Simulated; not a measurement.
# Bands of P along high-symmetry lines by LDA and HSE06

A single layer of P with a hexagonal cell, 1.2 Å from its lowest to its highest nuclei, a = 3.214 Å in the plane. The same cell and path were run with LDA and HSE06. Each set has its zero at its own valence-band top.

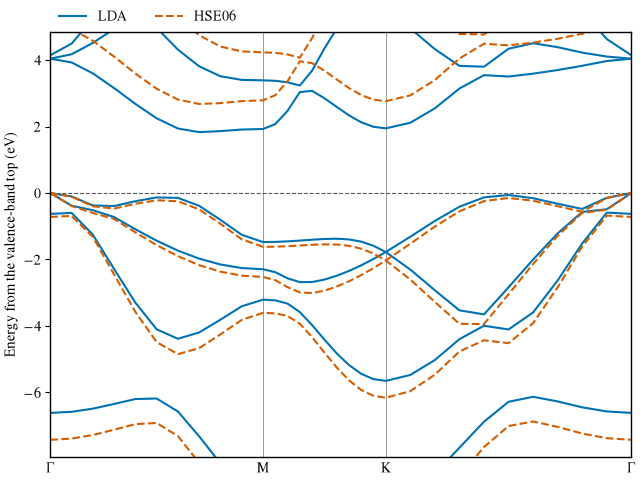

| functional | gap on the path (eV) | smallest vertical gap (eV) | valence top | conduction bottom |
| --- | --- | --- | --- | --- |
| LDA | 1.83 | 2.09 | Γ | between M and Γ (about 30 % of the way from M) |
| HSE06 | 2.68 | 3.06 | Γ | between M and Γ (about 30 % of the way from M) |

HSE06 gives the widest gap on this path, 2.68 eV, and LDA the narrowest, 1.83 eV: 0.85 eV apart. Both band edges stay at the same points.

Unless a measurement is named, the values are calculated.

Wall times of the underlying runs (SCF and bands, P, 2 atoms, cutoff 420 eV), all on 12 threads of Arm Neoverse N1, shared host:

| level | k-mesh | wall time |
| --- | --- | --- |
| LDA | 12×12×1 | 14 s |
| HSE06 | 6×6×1 | 54 s |
